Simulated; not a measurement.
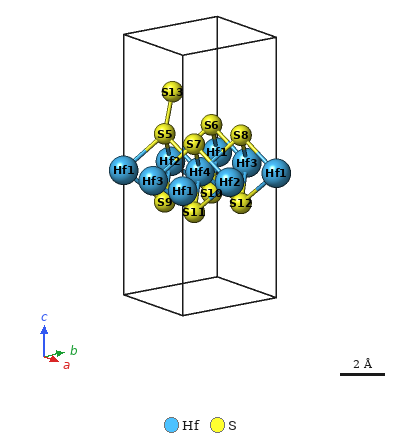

Figure 1. The input geometry (ball-and-stick view of the cell of the calculation, with the vacuum cut short, seen slightly off an axis; atoms are numbered from 1 in the order of the input). An atom can appear more than once, as a periodic image. Near neighbours in the periodic cell (some may lie outside the picture): Hf has 6 S at 2.56 Å; S has 3 Hf at 2.56 Å and 1 S at 1.96 Å; S has 3 Hf at 2.56 Å; S has 1 S at 1.96 Å.

Run report: Hf₄S₉, geometry relaxation (part 1 of 2)

Hf₄S₉ (slab, 13 atoms in the cell), computed with DFT PBE+D3(BJ), scalar-relativistic, plane waves, PAW, PAW set soft_1, spin-polarised.

The input holds or restrains some coordinates. Forces given for the steps count only the free coordinates. Figures and captions count atoms from 1; the log counts them from 0 in places.

## Output
```
Engine: dft, x86_64-unknown-linux-gnu
Pseudopotentials: kind: paw
Pseudopotential: Hf, paw, valence charge 26, recommended cutoff 420 eV (normal), [file]
Pseudopotential: S, paw, valence charge 6, recommended cutoff 420 eV (normal), [file]
Functional definition: PBE
  parameter kappa = 0.804
  parameter beta = 0.06672455060314922
  exchange = pbe_x(kappa = kappa, mu = beta*pi^2/3)
  correlation = pbe_c(beta = beta)
Crystal: 13 atoms, lattice volume = 796.832 Å³
Basis set: ecut = 420 eV, 15537 PW (Γ), exchange–correlation on 96×96×250 points (8 copies of the dense FFT grid, shifted against one another)
Bands: 96, of which v1, the nominal top of the filled ones, is band 79 counted from 1 (78 counted from 0)
Symmetry: 1 space group operations
k-points: 20 of 36 (time reversal used)
Non-local potential: Hf, projectors of the file, l = 0: 3, l = 1: 2, l = 2: 2, l = 3: 3
Non-local potential: S, projectors of the file, l = 0: 2, l = 1: 2, l = 2: 1
PAW form: soft (Blöchl's): semilocal exchange-correlation on the pseudo side does not see the compensation charge
PAW one-centre angular grid: Hf, 590 points (default); XC on 64 Gauss nodes
PAW one-centre angular grid: S, 110 points (default); XC on 64 Gauss nodes
Initial density: superposition of atomic densities (neutral atoms: chi_scale 0, normalization atom)
Starting moments: Σ|m| = 2 μB on 1 of 13 sites
Initial wavefunctions: pseudopotential atomic-orbital guess
Functional: x = pbe(κ = 0.804, μ = 0.2195149727645171), c = pbe(β = 0.06672455060314922)
SCF iter   1: F=—  HF=-71028.019807 eV  |F-HF|=—  |Δ(HF+E_count)|=         —  Δρ=1.67e-2 (↑1.67e-2 ↓1.49e-2)  dr2=1.25e1  dr2_m=2.09e-1  M=0.254 μB ∫|m|=1.642 μB  β_m=0.34  ethr=3.10e-3  p=-0.000 e·Å  D=-2.55e-6 V/Å  ΔV_dip=0.00 eV  dr2_dipole=3.42e-1  V_vac-E_F(+/−)=6.21/6.21 eV  ⟨swp⟩=8.0  Hψ=17765  notcnv=0  defer=29
Mixer restart at iter 1: flushing history
efield: sawtooth ramp at fractional position 0.8291 (placed from the atoms, in the widest stretch of the axis that holds none; the zero of the levels goes with the place), width 0.0400; the density the first Hamiltonian is built on has a dipole p = -0.000 e·Å; the dipole correction subtracts the counter field D = -2.55e-6 V/Å, which shifts the + side's vacuum level by +0.00 eV against the − side's; the planar-averaged density in the ramp window peaks in size at 3.7e-6 e/Å³
preconditioner: auto → LDOS  [metal: Δε(μ)=0.011 eV  Ē_g=11.364 eV  σ=0.050 eV  W_gap=0.12  n_scr=126 (ndim 8)  ℏωp=14.8 eV  f_vac=0.620  D(μ)=7.32/eV (n_scr^D=36)]
spin=Collinear: LDOS preconditioning applied to the charge; magnetization (m = ρ↑ − ρ↓) channel mixes plain (no charge-response kernel on spin).
SCF iter   2: F=—  HF=-71025.703582 eV  |F-HF|=—  |Δ(HF+E_count)|=    2.32e0  Δρ=1.06e-2 (↑1.06e-2 ↓9.57e-3)  dr2=3.84e0  dr2_m=1.46e-1  M=0.049 μB ∫|m|=1.424 μB  β_m=0.46  ethr=3.10e-3  p=-0.002 e·Å  D=-5.04e-4 V/Å  ΔV_dip=0.01 eV  dr2_dipole=1.05e-1  V_vac-E_F(+/−)=6.03/6.02 eV  ⟨swp⟩=2.5  Hψ=6572  notcnv=0  defer=471
density mixer auto → msr1: a metal under ldos (density of states about μ 0.52 of a free-electron gas's, 126 screened modes)
SCF iter   3: F=—  HF=-71025.305498 eV  |F-HF|=—  |Δ(HF+E_count)|=   3.98e-1  Δρ=4.30e-3 (↑4.01e-3 ↓4.30e-3)  dr2=2.60e-1  dr2_m=4.29e-2  M=0.000 μB ∫|m|=0.936 μB  β_m=0.61  ethr=2.43e-3  p=0.051 e·Å  D=1.16e-2 V/Å  ΔV_dip=-0.22 eV  dr2_dipole=6.67e-3  V_vac-E_F(+/−)=5.85/6.06 eV  ⟨swp⟩=3.0  Hψ=6328  notcnv=0  defer=471
SCF iter   4: F=—  HF=-71025.566005 eV  |F-HF|=—  |Δ(HF+E_count)|=         —  Δρ=2.46e-3 (↑1.99e-3 ↓2.46e-3)  dr2=8.88e-2  dr2_m=2.56e-2  M=0.000 μB ∫|m|=0.423 μB  β_m=0.61  ethr=1.64e-4  p=-0.017 e·Å  D=-3.84e-3 V/Å  ΔV_dip=0.07 eV  dr2_dipole=4.50e-4  V_vac-E_F(+/−)=6.10/6.02 eV  ⟨swp⟩=2.4  Hψ=7473  notcnv=0  defer=513
SCF iter   5: F=—  HF=-71025.554552 eV  |F-HF|=—  |Δ(HF+E_count)|=   1.15e-2  Δρ=9.30e-4 (↑8.96e-4 ↓9.30e-4)  dr2=2.74e-2  dr2_m=4.91e-3  M=0.000 μB ∫|m|=0.284 μB  β_m=0.68  ethr=5.62e-5  p=-0.004 e·Å  D=-9.76e-4 V/Å  ΔV_dip=0.02 eV  dr2_dipole=1.00e-2  V_vac-E_F(+/−)=6.15/6.13 eV  ⟨swp⟩=2.1  Hψ=6454  notcnv=0  defer=513
SCF iter   6: F=—  HF=-71025.556753 eV  |F-HF|=—  |Δ(HF+E_count)|=   2.20e-3  Δρ=6.04e-4 (↑5.84e-4 ↓6.04e-4)  dr2=1.43e-2  dr2_m=1.88e-3  M=0.000 μB ∫|m|=0.205 μB  β_m=0.66  ethr=1.73e-5  p=-0.042 e·Å  D=-9.45e-3 V/Å  ΔV_dip=0.18 eV  dr2_dipole=2.13e-3  V_vac-E_F(+/−)=6.23/6.05 eV  ⟨swp⟩=2.0  Hψ=6083  notcnv=0  defer=513
SCF iter   7: F=—  HF=-71025.556894 eV  |F-HF|=—  |Δ(HF+E_count)|=   1.41e-4  Δρ=2.78e-4 (↑2.52e-4 ↓2.78e-4)  dr2=6.13e-4  dr2_m=4.59e-4  M=0.000 μB ∫|m|=0.122 μB  β_m=0.63  ethr=9.06e-6  p=-0.034 e·Å  D=-7.78e-3 V/Å  ΔV_dip=0.14 eV  dr2_dipole=8.86e-5  V_vac-E_F(+/−)=6.24/6.10 eV  ⟨swp⟩=2.0  Hψ=5620  notcnv=0  defer=513
SCF iter   8: F=—  HF=-71025.557401 eV  |F-HF|=—  |Δ(HF+E_count)|=   5.06e-4  Δρ=1.38e-4 (↑1.37e-4 ↓1.38e-4)  dr2=9.26e-5  dr2_m=1.25e-4  M=0.000 μB ∫|m|=0.073 μB  β_m=0.77  ethr=3.88e-7  p=-0.038 e·Å  D=-8.59e-3 V/Å  ΔV_dip=0.16 eV  dr2_dipole=2.25e-5  V_vac-E_F(+/−)=6.25/6.09 eV  ⟨swp⟩=3.0  Hψ=8682  notcnv=0  defer=515
SCF iter   9: F=—  HF=-71025.557781 eV  |F-HF|=—  |Δ(HF+E_count)|=   3.80e-4  Δρ=7.13e-5 (↑7.13e-5 ↓5.02e-5)  dr2=1.84e-4  dr2_m=1.71e-5  M=0.000 μB ∫|m|=0.028 μB  β_m=0.69  ethr=5.86e-8  p=-0.035 e·Å  D=-8.05e-3 V/Å  ΔV_dip=0.15 eV  dr2_dipole=6.44e-6  V_vac-E_F(+/−)=6.25/6.10 eV  ⟨swp⟩=3.2  Hψ=9468  notcnv=0  defer=515
SCF iter  10: F=—  HF=-71025.557813 eV  |F-HF|=—  |Δ(HF+E_count)|=   3.26e-5  Δρ=2.51e-5 (↑2.03e-5 ↓2.51e-5)  dr2=2.95e-5  dr2_m=1.51e-6  M=0.000 μB ∫|m|=0.008 μB  β_m=0.65  ethr=5.86e-8  p=-0.036 e·Å  D=-8.11e-3 V/Å  ΔV_dip=0.15 eV  dr2_dipole=2.90e-6  V_vac-E_F(+/−)=6.24/6.09 eV  ⟨swp⟩=3.0  Hψ=6690  notcnv=0  defer=515
SCF iter  11: F=—  HF=-71025.557817 eV  |F-HF|=—  |Δ(HF+E_count)|=   4.22e-6  Δρ=1.11e-5 (↑1.11e-5 ↓9.40e-6)  dr2=4.17e-6  dr2_m=3.62e-7  M=0.000 μB ∫|m|=0.004 μB  β_m=0.65  ethr=1.87e-8  p=-0.035 e·Å  D=-8.05e-3 V/Å  ΔV_dip=0.15 eV  dr2_dipole=5.39e-7  V_vac-E_F(+/−)=6.25/6.10 eV  ⟨swp⟩=2.0  Hψ=4920  notcnv=0  defer=515
SCF iter  12: F=—  HF=-71025.557818 eV  |F-HF|=—  |Δ(HF+E_count)|=   1.09e-6  Δρ=4.93e-6 (↑4.93e-6 ↓4.06e-6)  dr2=7.76e-7  dr2_m=7.78e-8  M=0.000 μB ∫|m|=0.002 μB  β_m=0.67  ethr=2.64e-9  p=-0.035 e·Å  D=-8.05e-3 V/Å  ΔV_dip=0.15 eV  dr2_dipole=4.62e-8  V_vac-E_F(+/−)=6.25/6.10 eV  ⟨swp⟩=2.1  Hψ=6364  notcnv=0  defer=515
SCF iter  13: F=-71025.557819 eV  HF=-71025.557819 eV  |F-HF|=6.13e-8  |Δ(HF+E_count)|=   5.63e-7  Δρ=1.57e-6 (↑1.57e-6 ↓1.29e-6)  dr2=1.58e-7  dr2_m=5.11e-9  M=0.000 μB ∫|m|=0.000 μB  ethr=4.91e-10  p=-0.035 e·Å  D=-8.05e-3 V/Å  ΔV_dip=0.15 eV  dr2_dipole=1.88e-8  V_vac-E_F(+/−)=6.25/6.10 eV  ⟨swp⟩=12.9  Hψ=19294  notcnv=0
WARN: the starting moments were not kept: the SCF closed with an absolute magnetisation of 4.0e-4 μB, where they sum to 2 μB in size (1 site). That is at most 0.1 of that sum. Measured as dr2_m measures the in/out step, that magnetisation stands 6.2e-9 eV from none, at or under the dr2_threshold of 1.6e-5 eV: it is no larger than a step whose dr2_m would equal this threshold. The system may hold no moment; this SCF shows only that its start led to no more than that. To try another start: raise the starting moments (crystal.atoms[].spin, magnetization.per_species, magnetization.initial_magnetization, or on a non-collinear deck that types none of these the spinor_matrix: blocks that start its atoms; where the total moment is fixed, keep their sum and leave initial_magnetization as it is; typed ones take the place of any that the run laid by itself, positive ones on a crystal's lanthanoids without a Hubbard term where scf.initial_density.shell_occupations: [] is typed) or, if the notice of its spin-set hold's release reads "site moments contracting" or "site moments show no strong build", lengthen the hold (scf.mixing.spin_hold: { on: { confirm: 4 } }). Each may lead to a state that holds a moment. A second SCF, from the converged charge density, with the starting moments and any scf.initial_density.shell_occupations laid on it anew, would have followed, and was not run: the deck does not ask for one (magnetization.retry_lost_moments is false, the default). To let it run, set magnetization.retry_lost_moments: true and run the deck again, where that key's refused combinations let it; where memory then withholds it, that run's warning says so.
SCF 1 converged in 13 iterations: F = -71025.557819 eV  dr2 = 1.58e-7
  greatest PAW one-centre occupation: 0.999 electrons in one spin orbital (limit 2), on the Hf atom at site 2 (counted from 0), in its partial waves of l = 0
relax step   1: F+E_penalty+E_count = -71025.55781892 eV  Δ(F+E_penalty+E_count) = +0.000e0 eV  max|allowed force component| = 7.744e-2 eV/Å  Δτ_max = 0.0000 Å  (13 SCF iters, dr2 threshold 1.56e-5 eV, accepted)
Initial density: handed on by an earlier stage of this run
Starting moments: Σ|m| = 2 μB on 1 of 13 sites; this step starts from the density that it was given
Initial wavefunctions: those handed on with the density
iter 1 solved again at ethr=9.31e-8 eV; its pass at ethr=3.10e-3 eV (dr2=1.47e-4 eV) is discarded
SCF iter   1: F=—  HF=-71025.557947 eV  |F-HF|=—  |Δ(HF+E_count)|=         —  Δρ=6.71e-5 (↑5.89e-5 ↓6.71e-5)  dr2=1.57e-4  dr2_m=1.26e-5  M=0.000 μB ∫|m|=0.003 μB  β_m=0.30  ethr=9.31e-8  p=-0.035 e·Å  D=-8.05e-3 V/Å  ΔV_dip=0.15 eV  dr2_dipole=3.21e-5  V_vac-E_F(+/−)=6.25/6.10 eV  ⟨swp⟩=3.0  Hψ=12836  notcnv=0
efield: sawtooth ramp at fractional position 0.8291 (handed on by an earlier solve), width 0.0400; the density the first Hamiltonian is built on has a dipole p = -0.035 e·Å; the dipole correction subtracts the counter field D = -8.05e-3 V/Å, which shifts the + side's vacuum level by +0.15 eV against the − side's; the planar-averaged density in the ramp window peaks in size at 3.9e-6 e/Å³
preconditioner: auto → Resta (q_TF=auto, 2.083 Å⁻¹)  ε∞=2.7  [insulator: Δε(μ)=0.450 eV  Ē_g=11.491 eV  σ=0.050 eV  W_gap=1.00  n_scr=126 (ndim 8)  ℏωp=14.8 eV  f_vac=0.629  D(μ)=0.00/eV (n_scr^D=0)  ε∞_Penn≈2.7  vacuum switching on, ρ_ref=9.6e-3 e/Å³]
spin=Collinear: Resta preconditioning applied to the charge; magnetization (m = ρ↑ − ρ↓) channel mixes plain (no charge-response kernel on spin).
SCF iter   2: F=—  HF=-71025.557925 eV  |F-HF|=—  |Δ(HF+E_count)|=   2.20e-5  Δρ=4.39e-5 (↑4.02e-5 ↓4.39e-5)  dr2=4.41e-5  dr2_m=7.08e-6  M=0.000 μB ∫|m|=0.003 μB  β_m=0.30  ethr=9.31e-8  p=-0.038 e·Å  D=-8.57e-3 V/Å  ΔV_dip=0.16 eV  dr2_dipole=6.05e-6  V_vac-E_F(+/−)=6.25/6.09 eV  ⟨swp⟩=2.0  Hψ=4880  notcnv=0  κ⁻¹=1.0e0(r=1)
density mixer auto → broyden: gapped, with many states about μ (density of states about μ 0.58 of a free-electron gas's, 126 screened modes)
SCF iter   3: F=—  HF=-71025.557941 eV  |F-HF|=—  |Δ(HF+E_count)|=   1.55e-5  Δρ=3.26e-5 (↑3.13e-5 ↓3.26e-5)  dr2=8.89e-6  dr2_m=4.70e-6  M=0.000 μB ∫|m|=0.002 μB  β_m=0.30  ethr=2.79e-8  p=-0.037 e·Å  D=-8.42e-3 V/Å  ΔV_dip=0.16 eV  dr2_dipole=1.01e-8  V_vac-E_F(+/−)=6.25/6.10 eV  ⟨swp⟩=2.0  Hψ=4531  notcnv=0  κ⁻¹=5.0e-2(r=2)
SCF iter   4: F=—  HF=-71025.557958 eV  |F-HF|=—  |Δ(HF+E_count)|=   1.69e-5  Δρ=2.02e-5 (↑2.02e-5 ↓1.83e-5)  dr2=3.10e-6  dr2_m=1.94e-6  M=0.000 μB ∫|m|=0.002 μB  β_m=0.30  ethr=5.63e-9  p=-0.037 e·Å  D=-8.43e-3 V/Å  ΔV_dip=0.16 eV  dr2_dipole=1.72e-7  V_vac-E_F(+/−)=6.25/6.10 eV  ⟨swp⟩=2.5  Hψ=6880  notcnv=0  κ⁻¹=5.1e-3(r=3)
SCF iter   5: F=—  HF=-71025.557970 eV  |F-HF|=—  |Δ(HF+E_count)|=   1.25e-5  Δρ=8.97e-6 (↑8.97e-6 ↓7.77e-6)  dr2=9.74e-7  dr2_m=3.95e-7  M=0.000 μB ∫|m|=0.001 μB  β_m=0.30  ethr=1.96e-9  p=-0.037 e·Å  D=-8.34e-3 V/Å  ΔV_dip=0.16 eV  dr2_dipole=1.94e-7  V_vac-E_F(+/−)=6.25/6.10 eV  ⟨swp⟩=3.0  Hψ=8140  notcnv=0  κ⁻¹=9.1e-4(r=4)
SCF iter   6: F=—  HF=-71025.557972 eV  |F-HF|=—  |Δ(HF+E_count)|=   1.96e-6  Δρ=3.36e-6 (↑2.59e-6 ↓3.36e-6)  dr2=1.27e-7  dr2_m=3.91e-8  M=0.000 μB ∫|m|=0.000 μB  β_m=0.30  ethr=6.16e-10  p=-0.036 e·Å  D=-8.25e-3 V/Å  ΔV_dip=0.15 eV  dr2_dipole=2.32e-9  V_vac-E_F(+/−)=6.25/6.10 eV  ⟨swp⟩=3.2  Hψ=7431  notcnv=0  κ⁻¹=9.2e-5(r=5)
SCF iter   7: F=—  HF=-71025.557972 eV  |F-HF|=—  |Δ(HF+E_count)|=   8.23e-8  Δρ=1.23e-6 (↑1.00e-6 ↓1.23e-6)  dr2=9.21e-9  dr2_m=7.08e-9  M=0.000 μB ∫|m|=0.000 μB  β_m=0.30  ethr=8.02e-11  p=-0.036 e·Å  D=-8.24e-3 V/Å  ΔV_dip=0.15 eV  dr2_dipole=7.32e-11  V_vac-E_F(+/−)=6.25/6.10 eV  ⟨swp⟩=3.0  Hψ=7328  notcnv=0  κ⁻¹=8.3e-6(r=6)
iter 8 did not close the SCF: its close was put off for a magnetic moment that had not settled (scf_convergence_deferred on its scf_iter line)
SCF iter   8: F=-71025.557972 eV  HF=-71025.557972 eV  |F-HF|=7.01e-8  |Δ(HF+E_count)|=   4.20e-8  Δρ=8.32e-7 (↑5.00e-7 ↓8.32e-7)  dr2=6.17e-8  dr2_m=1.18e-9  M=0.000 μB ∫|m|=0.000 μB  β_m=0.30  ethr=5.83e-12  p=-0.036 e·Å  D=-8.24e-3 V/Å  ΔV_dip=0.15 eV  dr2_dipole=1.48e-8  V_vac-E_F(+/−)=6.25/6.10 eV  ⟨swp⟩=7.1  Hψ=16726  notcnv=0  κ⁻¹=1.4e-6(r=7)
iter 9 did not close the SCF: its close was put off for a magnetic moment that had not settled (scf_convergence_deferred on its scf_iter line)
SCF iter   9: F=-71025.557972 eV  HF=-71025.557972 eV  |F-HF|=7.70e-9  |Δ(HF+E_count)|=   1.64e-9  Δρ=3.66e-7 (↑2.47e-7 ↓3.66e-7)  dr2=7.25e-9  dr2_m=4.11e-10  M=0.000 μB ∫|m|=0.000 μB  β_m=0.30  ethr=5.83e-12  p=-0.036 e·Å  D=-8.25e-3 V/Å  ΔV_dip=0.15 eV  dr2_dipole=1.67e-9  V_vac-E_F(+/−)=6.25/6.10 eV  ⟨swp⟩=1.8  Hψ=10063  notcnv=0  κ⁻¹=4.7e-7(r=8)
SCF iter  10: F=-71025.557972 eV  HF=-71025.557972 eV  |F-HF|=2.10e-9  |Δ(HF+E_count)|=  2.76e-10  Δρ=2.44e-7 (↑2.44e-7 ↓7.94e-8)  dr2=2.14e-9  dr2_m=1.28e-10  M=0.000 μB ∫|m|=0.000 μB  ethr=4.59e-12  p=-0.036 e·Å  D=-8.25e-3 V/Å  ΔV_dip=0.15 eV  dr2_dipole=4.63e-10  V_vac-E_F(+/−)=6.25/6.10 eV  ⟨swp⟩=1.4  Hψ=9201  notcnv=0
the starting moments were not kept: the SCF closed with an absolute magnetisation of 7.9e-5 μB, where they sum to 2 μB in size (1 site). That is at most 0.1 of that sum. Measured as dr2_m measures the in/out step, that magnetisation stands 2.9e-10 eV from none, at or under the dr2_threshold of 1.0e-7 eV: it is no larger than a step whose dr2_m would equal this threshold.
SCF 2 converged in 10 iterations: F = -71025.557972 eV  dr2 = 2.14e-9
relax step   2: F+E_penalty+E_count = -71025.55797237 eV  Δ(F+E_penalty+E_count) = -1.535e-4 eV  max|allowed force component| = 8.811e-3 eV/Å  Δτ_max = 0.0036 Å  (10 SCF iters, accepted)
```

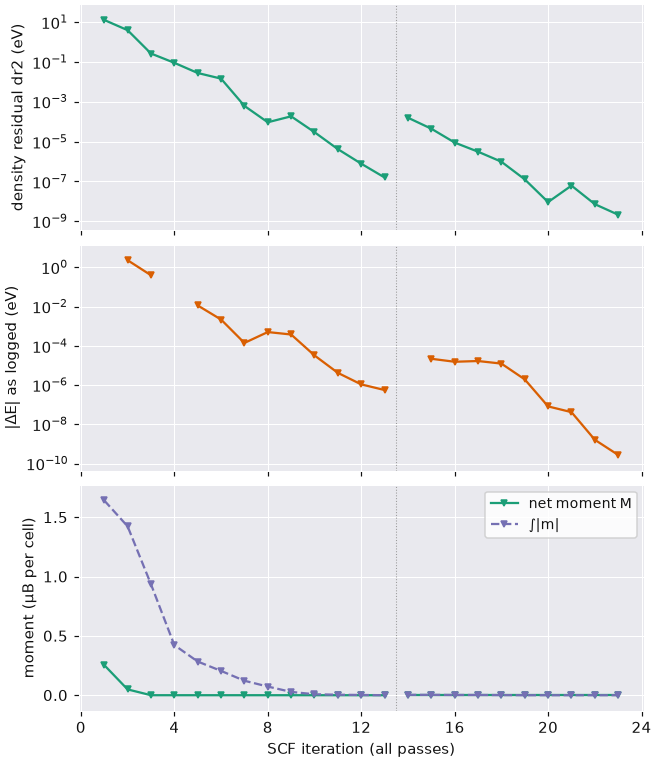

Figure 2. Convergence of the self-consistent field: density residual dr2, size of the energy change and magnetic moment against the SCF iteration. The dotted lines part the SCF passes of the relaxation: geometry steps, rejected trials and re-solves on a re-selected basis. The passes take 13 and 10 iterations. The net moment goes from 0.3 to 0.0 μB per cell, and ∫|m| falls to zero.

```
SCF converged after 10 iterations
Stability not checked: this state was not tested for a lower state beside it, because the mixer in use, unlike msr1, does not test its closes by its own steps (another_mixer; see scf.mixing.algorithm and scf.lower_state_search)
Magnetization: 0.0000 μB (79.0000 up, 79.0000 down)
Absolute magnetization: 0.0001 μB (∫|ρ↑−ρ↓|, with the PAW one-centre terms)
Spin contamination: 0.0000 ħ² per cell (⟨S²⟩ above its minimum at these occupations)
Per-site moments (μB) at R_I (Å): [(-3.578435154274182e-6, 1.0579943937824097), (-2.828726654789551e-6, 1.0579943937824097), (-2.4605608079633717e-6, 1.0579943937824097), (-3.4007771428303447e-6, 1.0579943937824097), (2.287708081518039e-6, 0.8108625789443102), (1.0982753697023765e-6, 1.0579943937824097), (7.962653925389138e-7, 1.0579943937824097), (5.782524188018468e-7, 1.0579943937824097), (9.382895619496564e-7, 1.0579943937824097), (6.689085766409402e-7, 1.0579943937824097), (5.784780524454291e-7, 1.0579943937824097), (4.330444587915854e-7, 1.0579943937824097), (1.1536827978231876e-5, 0.8108625789443102)]
Free energy (F): -71025.557972 eV
Harris-Foulkes:  -71025.557972 eV  (|F-HF|=2.10e-9)
Internal energy: -71025.557972 eV  (E = F + TS)
E sigma→0 (E₀):  -71025.557972 eV
Fermi energy:    -0.899135 eV
Dipole field:    D = -0.008234 V/Å  (p = -0.036258 e·Å, saw-weighted, corrected)
Work function:   Φ+ = 6.2489 eV   Φ− = 6.0954 eV
Levels:          The Fermi level and band energies are counted from a zero that moves with the ramp; work functions are not
--- Per-component energies (eV) ---
  E_band       = -2416.361200
  E_kinetic    = 2575.447016
  E_local      = -132241.342255  (includes V_loc(G=0)·N_el)
  E_nonlocal   = 551.854211
  E_hartree    = 64390.551166
  E_xc         = -1863.629906
  E_vxc        = -1759.878338  (∫ρ·V_xc dr)
  E_paw        = -36266.196297  (= ΣΔE_a)
  E_vpaw       = -322.486097  (= ΣTr[D̂ρ^β])
  E_aug_tail   = 0.000306  (compensation charges beyond the density's cutoff)
  E_efield     = 0.000149  (sawtooth field / dipole correction)
  E_vefield    = -1.047741  (∫n·V_field dr)
  E_ewald      = 31830.887439
  E_disp       = -3.129801  (pairwise vdW)
  E_smearing   = -0.000000  (= −TS)
  E_closure    = 0.000000  (closes the sum)
  Σ components = -71025.557972   (vs F -71025.557972, Δ=0.00e0)
```

Cost: a run of the PBE+D3(BJ) relaxation behind this (13 atoms in its input) took 4.1 min (wall time) on 2 threads of Intel Xeon 6975P-C (Granite Rapids), with a peak memory of 2.5 GiB. Command: `dft run input.yaml --threads 2 --pin off --max-ram 6144MiB --backend cpu --events-out ev --progress --plain --runs-dir out`. The host was shared, and the program was a development build.
